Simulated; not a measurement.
# Phonon dispersion of CdF₂

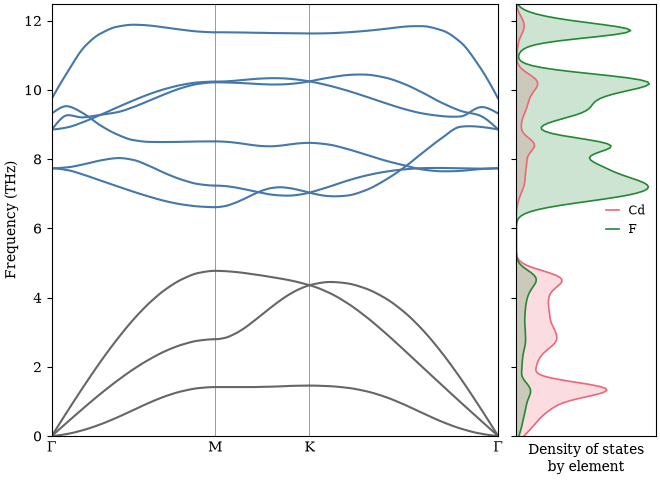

A single layer of CdF₂ with a hexagonal cell, 1.9 Å from its lowest to its highest nuclei, a = 3.439 Å in the plane. The plot shows phonons computed with LDA by linear response on a 6 × 6 × 1 mesh of wavevectors. Acoustic and optical branches have colours of their own. The density of states is smoothed a little.

With three atoms in the primitive cell there are nine branches, three of them acoustic. Between 4.77 and 6.61 THz there are no modes; this gap parts the acoustic from the optical branches. Cd has most of the kinetic energy under the gap (about 80 %), F over it (about 90 %). Half of the modes lie below 7.61 THz. The zero-point energy comes to 43 meV per atom.

Run time: 7.7 min on 8 threads of Intel Xeon Platinum 8488C (Sapphire Rapids), shared host (DFPT phonons, LDA, CdF2, 3 atoms, k-mesh 12×12×1, cutoff 420 eV, q-mesh 6×6×1).
